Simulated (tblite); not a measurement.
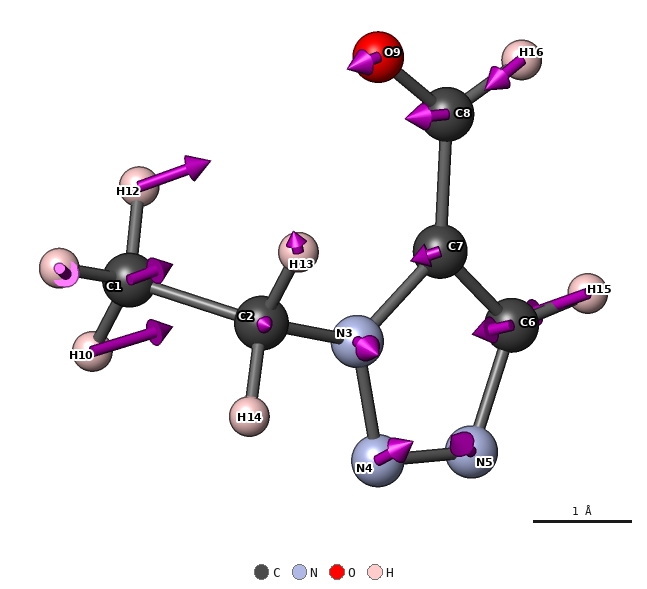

A relaxation of C5H7N3O. The starting structure is drawn; purple arrows show the displacements, 10 times their true length. The two geometries are superimposed by the best rigid fit.

A ball-and-stick model, seen at a tilt.

Theory: tblite, GFN2-xTB geometry optimisation, gas phase. 

> What did the optimiser do to the structure, and how much energy did it gain?

An H atom moves most after the best rigid fit: 0.10 Å. By element the largest moves are H 0.10 Å, C 0.06 Å, N 0.05 Å, O 0.04 Å. Some distances before and after: N–N 1.334 → 1.288 Å, C–N 1.363 → 1.335 Å, N–N 1.338 → 1.312 Å, C–O 1.221 → 1.207 Å. Bond angles that change, for instance: C–C–H 115.0° → 112.5°, H–C–H 107.2° → 109.3°. The energy falls by 0.146 eV in 42 geometry steps. Cost: 0.25 s on 1 thread of Arm Neoverse V1, on a shared host.
